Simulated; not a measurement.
Geometry relaxation, with input and output: SnO2 (part 1 of 2)

System: SnO2 (slab, 6 atoms in the cell).
Method: DFT PBE+D3(BJ), scalar-relativistic, plane waves, PAW, PAW set soft_1, no spin polarisation.

The input holds or restrains some coordinates. Forces given for the steps count only the free coordinates. Figures and captions count atoms from 1; the log counts them from 0 in places.

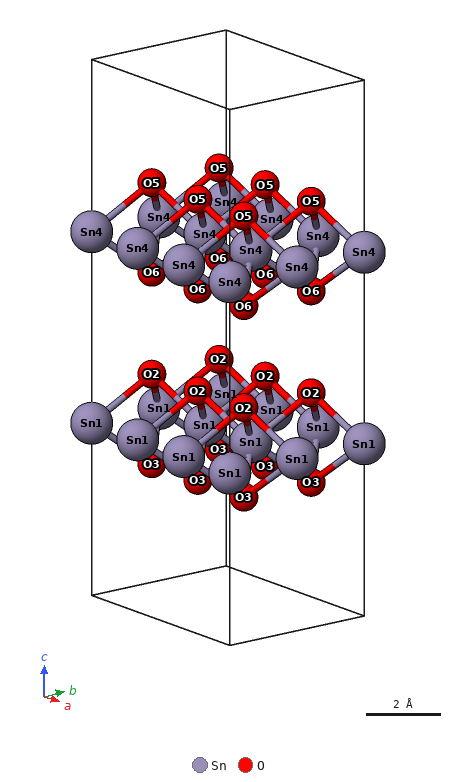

The starting structure (ball-and-stick view of the 3 × 2 repeat of the cell, with the vacuum cut short, seen slightly off an axis; atoms are numbered from 1 in the order of the input). An atom can appear more than once, as a periodic image.

## Input
```yaml
crystal:
  lattice:
    - [3.0899080686, 0.0, 0.0]
    - [-1.5449540343, 2.6759388827, 0.0]
    - [0.0, 0.0, 22.421460736]
  atoms:
    - { symbol: Sn, position: [0.0, 0.0, 0.2555750159] }
    - { symbol: O, position: [0.3333333333, 0.6666666667, 0.3104494596] }
    - { symbol: O, position: [0.3333333333, 0.6666666667, 0.2007005722] }
    - { symbol: Sn, position: [0.0, 0.0, 0.4902042593] }
    - { symbol: O, position: [0.3333333333, 0.6666666667, 0.5450787029] }
    - { symbol: O, position: [0.3333333333, 0.6666666667, 0.4353298156] }
basis:
  ecutwfc: 420
kpoints:
  mp_grid: { grid: [9, 9, 1] }
hamiltonian:
  xc: pbe
  pseudopotentials: { kind: paw, paw: { folder: soft_1 } }
  dispersion: d3bj
scf:
  occupations: { method: gaussian, width: 0.05 }
output:
  forces: true
  eigenvalues: true
relax:
  adjacent_minimum: "off"
  f_tol: 0.003
  max_steps: 20
  constraints: [{ site: 2 }, { sites: [0, 1, 3, 4, 5], fix: xy }]
efield:
  axis: 3
  dipole_correction: true
  ramp_width: 0.04
```

Launched with:
```bash
dft run input.yaml --threads 1 --pin off --max-ram 3072MiB --backend cpu --events-out ev --progress --plain --runs-dir out
```

## What the program printed
```
Engine: dft, x86_64-unknown-linux-gnu
Pseudopotentials: kind: paw
Pseudopotential: Sn, paw, valence charge 14, recommended cutoff 420 eV (normal), [file]
Pseudopotential: O, paw, valence charge 6, recommended cutoff 420 eV (normal), [file]
Functional definition: PBE
  parameter kappa = 0.804
  parameter beta = 0.06672455060314922
  exchange = pbe_x(kappa = kappa, mu = beta*pi^2/3)
  correlation = pbe_c(beta = beta)
Crystal: 6 atoms, lattice volume = 185.390 Å³
Basis set: ecut = 420 eV, 3615 PW (Γ), exchange–correlation on 48×48×300 points (8 copies of the dense FFT grid, shifted against one another)
Bands: 32, of which v1, the nominal top of the filled ones, is band 26 counted from 1 (25 counted from 0)
Symmetry: 6 space group operations
k-points: 12 of 81 (time reversal used)
Non-local potential: Sn, projectors of the file, l = 0: 2, l = 1: 2, l = 2: 2, l = 3: 1
Non-local potential: O, projectors of the file, l = 0: 2, l = 1: 2, l = 2: 1
PAW form: soft (Blöchl's): semilocal exchange-correlation on the pseudo side does not see the compensation charge
PAW one-centre angular grid: Sn, 590 points (default); XC on 64 Gauss nodes
PAW one-centre angular grid: O, 110 points (default); XC on 64 Gauss nodes
Initial density: superposition of atomic densities (neutral atoms: chi_scale 0, normalization atom)
Initial wavefunctions: pseudopotential atomic-orbital guess
Functional: x = pbe(κ = 0.804, μ = 0.2195149727645171), c = pbe(β = 0.06672455060314922)
SCF iter   1: F=—  HF=-14321.007906 eV  |F-HF|=—  |Δ(HF+E_count)|=         —  Δρ=9.99e-2  dr2=2.24e1  ethr=3.10e-3  p=0.000 e·Å  D=2.16e-8 V/Å  ΔV_dip=-0.00 eV  dr2_dipole=6.66e-8  V_vac-E_F(+/−)=9.45/9.45 eV  ⟨swp⟩=8.1  Hψ=1976  notcnv=0
efield: sawtooth ramp at fractional position 0.8529 (placed from the atoms, in the widest stretch of the axis that holds none; the zero of the levels goes with the place), width 0.0400; the density the first Hamiltonian is built on has a dipole p = 0.000 e·Å; the dipole correction subtracts the counter field D = 2.16e-8 V/Å, which shifts the + side's vacuum level by -0.00 eV against the − side's; the planar-averaged density in the ramp window peaks in size at 6.4e-7 e/Å³
preconditioner: auto → none  [insulator: Δε(μ)=2.131 eV  Ē_g=17.766 eV  σ=0.050 eV  W_gap=1.00  n_scr=14 (ndim 8)  ℏωp=19.7 eV  f_vac=0.540  D(μ)=0.00/eV (n_scr^D=0)  ε∞_Penn≈2.2]
SCF iter   2: F=—  HF=-14318.001273 eV  |F-HF|=—  |Δ(HF+E_count)|=    3.01e0  Δρ=8.52e-2  dr2=1.11e1  ethr=3.10e-3  p=0.000 e·Å  D=1.80e-4 V/Å  ΔV_dip=-0.00 eV  dr2_dipole=5.41e-6  V_vac-E_F(+/−)=7.48/7.49 eV  ⟨swp⟩=4.2  Hψ=1198  notcnv=0  defer=23
preconditioner: auto → LDOS  [insulator: Δε(μ)=0.185 eV  Ē_g=18.147 eV  σ=0.050 eV  W_gap=0.64  n_scr=14 (ndim 8)  ℏωp=19.7 eV  f_vac=0.556  D(μ)=2.18/eV (n_scr^D=10)  ε∞_Penn≈2.2  β→1.0]
SCF iter   3: F=—  HF=-14315.142732 eV  |F-HF|=—  |Δ(HF+E_count)|=    2.86e0  Δρ=9.41e-3  dr2=9.18e-2  ethr=3.10e-3  p=0.000 e·Å  D=1.94e-4 V/Å  ΔV_dip=-0.00 eV  dr2_dipole=6.44e-8  V_vac-E_F(+/−)=8.32/8.32 eV  ⟨swp⟩=4.3  Hψ=1062  notcnv=0  defer=20
SCF iter   4: F=—  HF=-14315.139988 eV  |F-HF|=—  |Δ(HF+E_count)|=   2.74e-3  Δρ=1.52e-3  dr2=5.38e-3  ethr=1.77e-4  p=0.000 e·Å  D=2.10e-5 V/Å  ΔV_dip=-0.00 eV  dr2_dipole=5.05e-8  V_vac-E_F(+/−)=8.14/8.14 eV  ⟨swp⟩=2.4  Hψ=714  notcnv=0  defer=22
SCF iter   5: F=—  HF=-14315.138248 eV  |F-HF|=—  |Δ(HF+E_count)|=   1.74e-3  Δρ=4.37e-4  dr2=2.06e-4  ethr=1.03e-5  p=-0.000 e·Å  D=-3.82e-7 V/Å  ΔV_dip=0.00 eV  dr2_dipole=5.03e-9  V_vac-E_F(+/−)=8.10/8.10 eV  ⟨swp⟩=2.8  Hψ=679  notcnv=0  defer=22
SCF iter   6: F=—  HF=-14315.138338 eV  |F-HF|=—  |Δ(HF+E_count)|=   8.99e-5  Δρ=1.53e-4  dr2=2.86e-5  ethr=3.96e-7  p=-0.000 e·Å  D=-2.20e-5 V/Å  ΔV_dip=0.00 eV  dr2_dipole=9.50e-9  V_vac-E_F(+/−)=8.09/8.09 eV  ⟨swp⟩=3.2  Hψ=796  notcnv=0  defer=22
SCF iter   7: F=—  HF=-14315.138345 eV  |F-HF|=—  |Δ(HF+E_count)|=   6.52e-6  Δρ=4.55e-5  dr2=3.13e-6  ethr=5.49e-8  p=0.000 e·Å  D=3.60e-6 V/Å  ΔV_dip=-0.00 eV  dr2_dipole=1.33e-10  V_vac-E_F(+/−)=8.09/8.09 eV  ⟨swp⟩=2.0  Hψ=522  notcnv=0  defer=22
SCF iter   8: F=—  HF=-14315.138346 eV  |F-HF|=—  |Δ(HF+E_count)|=   1.33e-6  Δρ=1.07e-5  dr2=2.52e-7  ethr=6.02e-9  p=-0.000 e·Å  D=-1.22e-5 V/Å  ΔV_dip=0.00 eV  dr2_dipole=8.47e-10  V_vac-E_F(+/−)=8.09/8.09 eV  ⟨swp⟩=2.5  Hψ=672  notcnv=0  defer=22
SCF iter   9: F=-14315.138347 eV  HF=-14315.138346 eV  |F-HF|=1.91e-7  |Δ(HF+E_count)|=   3.02e-7  Δρ=5.30e-6  dr2=5.30e-8  ethr=4.33e-10  p=-0.000 e·Å  D=-3.30e-6 V/Å  ΔV_dip=0.00 eV  dr2_dipole=1.56e-10  V_vac-E_F(+/−)=8.09/8.09 eV  ⟨swp⟩=16.1  Hψ=2212  notcnv=0
SCF 1 converged in 9 iterations: F = -14315.138347 eV  dr2 = 5.30e-8
  greatest PAW one-centre occupation: 0.995 electrons in one spin orbital (limit 2), on the Sn atom at site 0 (counted from 0), in its partial waves of l = 2
relax step   1: F+E_penalty+E_count = -14315.13834658 eV  Δ(F+E_penalty+E_count) = +0.000e0 eV  max|allowed force component| = 1.036e-1 eV/Å  Δτ_max = 0.0000 Å  (9 SCF iters, dr2 threshold 2.25e-7 eV, accepted)
Initial density: handed on by an earlier stage of this run
Initial wavefunctions: those handed on with the density
iter 1 solved again at ethr=4.86e-4 eV; its pass at ethr=3.10e-3 eV (dr2=2.53e-1 eV) is discarded
SCF iter   1: F=—  HF=-14315.191316 eV  |F-HF|=—  |Δ(HF+E_count)|=         —  Δρ=1.56e-2  dr2=2.50e-1  ethr=4.86e-4  p=-0.000 e·Å  D=-3.78e-6 V/Å  ΔV_dip=0.00 eV  dr2_dipole=3.05e-3  V_vac-E_F(+/−)=8.14/8.14 eV  ⟨swp⟩=1.1  Hψ=1853  notcnv=0  defer=20
efield: sawtooth ramp at fractional position 0.8529 (handed on by an earlier solve), width 0.0400; the density the first Hamiltonian is built on has a dipole p = -0.000 e·Å; the dipole correction subtracts the counter field D = -3.78e-6 V/Å, which shifts the + side's vacuum level by +0.00 eV against the − side's; the planar-averaged density in the ramp window peaks in size at 1.2e-6 e/Å³
preconditioner: auto → none  [insulator: Δε(μ)=0.419 eV  Ē_g=17.839 eV  σ=0.050 eV  W_gap=1.00  n_scr=14 (ndim 8)  ℏωp=19.7 eV  f_vac=0.567  D(μ)=0.00/eV (n_scr^D=0)  ε∞_Penn≈2.2]
SCF iter   2: F=—  HF=-14315.258085 eV  |F-HF|=—  |Δ(HF+E_count)|=   6.68e-2  Δρ=1.79e-2  dr2=9.63e-1  ethr=4.81e-4  p=0.040 e·Å  D=3.86e-2 V/Å  ΔV_dip=-0.86 eV  dr2_dipole=9.24e-2  V_vac-E_F(+/−)=7.37/8.24 eV  ⟨swp⟩=3.5  Hψ=732  notcnv=0  defer=21  recentre
SCF iter   3: F=—  HF=-14315.181742 eV  |F-HF|=—  |Δ(HF+E_count)|=   7.63e-2  Δρ=1.20e-2  dr2=2.63e-1  ethr=4.81e-4  p=-0.022 e·Å  D=-2.15e-2 V/Å  ΔV_dip=0.48 eV  dr2_dipole=2.00e-2  V_vac-E_F(+/−)=8.47/7.99 eV  ⟨swp⟩=3.8  Hψ=821  notcnv=0  defer=19
SCF iter   4: F=—  HF=-14315.150280 eV  |F-HF|=—  |Δ(HF+E_count)|=   3.15e-2  Δρ=6.34e-3  dr2=2.79e-2  ethr=4.81e-4  p=-0.002 e·Å  D=-2.14e-3 V/Å  ΔV_dip=0.05 eV  dr2_dipole=8.47e-6  V_vac-E_F(+/−)=8.15/8.10 eV  ⟨swp⟩=2.2  Hψ=463  notcnv=0  defer=19
SCF iter   5: F=—  HF=-14315.150410 eV  |F-HF|=—  |Δ(HF+E_count)|=   1.31e-4  Δρ=1.71e-3  dr2=4.89e-3  ethr=5.36e-5  p=-0.005 e·Å  D=-4.90e-3 V/Å  ΔV_dip=0.11 eV  dr2_dipole=6.52e-5  V_vac-E_F(+/−)=8.16/8.05 eV  ⟨swp⟩=2.1  Hψ=666  notcnv=0  defer=22
SCF iter   6: F=—  HF=-14315.150148 eV  |F-HF|=—  |Δ(HF+E_count)|=   2.63e-4  Δρ=9.08e-4  dr2=1.55e-3  ethr=9.41e-6  p=0.001 e·Å  D=1.03e-3 V/Å  ΔV_dip=-0.02 eV  dr2_dipole=2.59e-4  V_vac-E_F(+/−)=8.10/8.13 eV  ⟨swp⟩=2.7  Hψ=526  notcnv=0  defer=22
SCF iter   7: F=—  HF=-14315.150018 eV  |F-HF|=—  |Δ(HF+E_count)|=   1.30e-4  Δρ=4.26e-4  dr2=1.70e-4  ethr=2.97e-6  p=-0.001 e·Å  D=-5.93e-4 V/Å  ΔV_dip=0.01 eV  dr2_dipole=2.89e-6  V_vac-E_F(+/−)=8.11/8.10 eV  ⟨swp⟩=2.0  Hψ=467  notcnv=0  defer=22
SCF iter   8: F=—  HF=-14315.150111 eV  |F-HF|=—  |Δ(HF+E_count)|=   9.31e-5  Δρ=1.75e-4  dr2=9.30e-5  ethr=3.26e-7  p=-0.000 e·Å  D=-3.40e-4 V/Å  ΔV_dip=0.01 eV  dr2_dipole=6.76e-6  V_vac-E_F(+/−)=8.10/8.10 eV  ⟨swp⟩=2.7  Hψ=652  notcnv=0  defer=22
SCF iter   9: F=—  HF=-14315.150103 eV  |F-HF|=—  |Δ(HF+E_count)|=   7.74e-6  Δρ=5.48e-5  dr2=7.23e-6  ethr=1.79e-7  p=-0.001 e·Å  D=-5.49e-4 V/Å  ΔV_dip=0.01 eV  dr2_dipole=5.60e-7  V_vac-E_F(+/−)=8.11/8.09 eV  ⟨swp⟩=1.2  Hψ=370  notcnv=0  defer=22
SCF iter  10: F=-14315.150103 eV  HF=-14315.150104 eV  |F-HF|=3.85e-7  |Δ(HF+E_count)|=   2.58e-7  Δρ=1.74e-5  dr2=4.85e-7  ethr=1.29e-9  p=-0.001 e·Å  D=-6.85e-4 V/Å  ΔV_dip=0.02 eV  dr2_dipole=1.61e-8  V_vac-E_F(+/−)=8.11/8.09 eV  ⟨swp⟩=13.3  Hψ=2431  notcnv=0
SCF 2 converged in 10 iterations: F = -14315.150103 eV  dr2 = 4.85e-7
relax step   2: F+E_penalty+E_count = -14315.15010329 eV  Δ(F+E_penalty+E_count) = -1.176e-2 eV  max|allowed force component| = 8.761e-2 eV/Å  Δτ_max = 0.1929 Å  (10 SCF iters, dr2 threshold 6.71e-7 eV, accepted)
SCF iter   1: F=—  HF=-14315.154062 eV  |F-HF|=—  |Δ(HF+E_count)|=         —  Δρ=4.14e-3  dr2=1.64e-2  ethr=3.07e-4  p=-0.001 e·Å  D=-6.85e-4 V/Å  ΔV_dip=0.02 eV  dr2_dipole=2.70e-4  V_vac-E_F(+/−)=8.11/8.09 eV  ⟨swp⟩=5.5  Hψ=1092  notcnv=0  defer=22
efield: sawtooth ramp at fractional position 0.8529 (handed on by an earlier solve), width 0.0400; the density the first Hamiltonian is built on has a dipole p = -0.001 e·Å; the dipole correction subtracts the counter field D = -6.85e-4 V/Å, which shifts the + side's vacuum level by +0.02 eV against the − side's; the planar-averaged density in the ramp window peaks in size at 2.2e-6 e/Å³
preconditioner: auto → none  [insulator: Δε(μ)=0.405 eV  Ē_g=17.814 eV  σ=0.050 eV  W_gap=1.00  n_scr=14 (ndim 8)  ℏωp=19.7 eV  f_vac=0.565  D(μ)=0.00/eV (n_scr^D=0)  ε∞_Penn≈2.2]
SCF iter   2: F=—  HF=-14315.158663 eV  |F-HF|=—  |Δ(HF+E_count)|=   4.60e-3  Δρ=4.84e-3  dr2=6.55e-2  ethr=3.16e-5  p=0.011 e·Å  D=1.08e-2 V/Å  ΔV_dip=-0.24 eV  dr2_dipole=8.35e-3  V_vac-E_F(+/−)=7.95/8.19 eV  ⟨swp⟩=2.7  Hψ=707  notcnv=0  defer=22  recentre
SCF iter   3: F=—  HF=-14315.153299 eV  |F-HF|=—  |Δ(HF+E_count)|=   5.36e-3  Δρ=3.16e-3  dr2=1.68e-2  ethr=3.16e-5  p=-0.007 e·Å  D=-6.87e-3 V/Å  ΔV_dip=0.15 eV  dr2_dipole=1.81e-3  V_vac-E_F(+/−)=8.21/8.06 eV  ⟨swp⟩=3.2  Hψ=643  notcnv=0  defer=22
SCF iter   4: F=—  HF=-14315.151280 eV  |F-HF|=—  |Δ(HF+E_count)|=   2.02e-3  Δρ=1.70e-3  dr2=1.86e-3  ethr=3.16e-5  p=-0.001 e·Å  D=-8.78e-4 V/Å  ΔV_dip=0.02 eV  dr2_dipole=1.14e-6  V_vac-E_F(+/−)=8.13/8.11 eV  ⟨swp⟩=2.0  Hψ=400  notcnv=0  defer=22
SCF iter   5: F=—  HF=-14315.151271 eV  |F-HF|=—  |Δ(HF+E_count)|=   9.25e-6  Δρ=4.84e-4  dr2=6.48e-4  ethr=3.58e-6  p=-0.001 e·Å  D=-1.01e-3 V/Å  ΔV_dip=0.02 eV  dr2_dipole=1.03e-5  V_vac-E_F(+/−)=8.12/8.10 eV  ⟨swp⟩=3.1  Hψ=663  notcnv=0  defer=22
SCF iter   6: F=—  HF=-14315.151212 eV  |F-HF|=—  |Δ(HF+E_count)|=   5.93e-5  Δρ=2.06e-4  dr2=5.77e-5  ethr=1.25e-6  p=0.000 e·Å  D=1.84e-4 V/Å  ΔV_dip=-0.00 eV  dr2_dipole=8.65e-6  V_vac-E_F(+/−)=8.11/8.12 eV  ⟨swp⟩=1.5  Hψ=380  notcnv=0  defer=22
SCF iter   7: F=—  HF=-14315.151232 eV  |F-HF|=—  |Δ(HF+E_count)|=   2.02e-5  Δρ=1.03e-4  dr2=1.34e-5  ethr=1.11e-7  p=-0.000 e·Å  D=-4.26e-4 V/Å  ΔV_dip=0.01 eV  dr2_dipole=6.54e-7  V_vac-E_F(+/−)=8.12/8.11 eV  ⟨swp⟩=2.8  Hψ=650  notcnv=0  defer=22
SCF iter   8: F=—  HF=-14315.151232 eV  |F-HF|=—  |Δ(HF+E_count)|=   5.80e-7  Δρ=2.90e-5  dr2=8.79e-7  ethr=2.57e-8  p=-0.000 e·Å  D=-2.85e-4 V/Å  ΔV_dip=0.01 eV  dr2_dipole=6.75e-8  V_vac-E_F(+/−)=8.12/8.11 eV  ⟨swp⟩=2.5  Hψ=512  notcnv=0  defer=22
SCF iter   9: F=-14315.151232 eV  HF=-14315.151232 eV  |F-HF|=2.82e-8  |Δ(HF+E_count)|=   1.37e-7  Δρ=7.88e-6  dr2=8.20e-8  ethr=9.23e-10  p=-0.000 e·Å  D=-2.42e-4 V/Å  ΔV_dip=0.01 eV  dr2_dipole=3.83e-10  V_vac-E_F(+/−)=8.12/8.11 eV  ⟨swp⟩=14.9  Hψ=2099  notcnv=0
SCF 3 converged in 9 iterations: F = -14315.151232 eV  dr2 = 8.20e-8
relax step   3: F+E_penalty+E_count = -14315.15123164 eV  Δ(F+E_penalty+E_count) = -1.128e-3 eV  max|allowed force component| = 1.373e-2 eV/Å  Δτ_max = 0.0498 Å  (9 SCF iters, dr2 threshold 4.80e-7 eV, accepted)
```

Cost: a run of the PBE+D3(BJ) relaxation behind this (6 atoms in its input) took 68 s of wall time on one thread of Arm Neoverse N1, with a peak memory of 0.38 GiB. The host was shared, and the program was a development build.
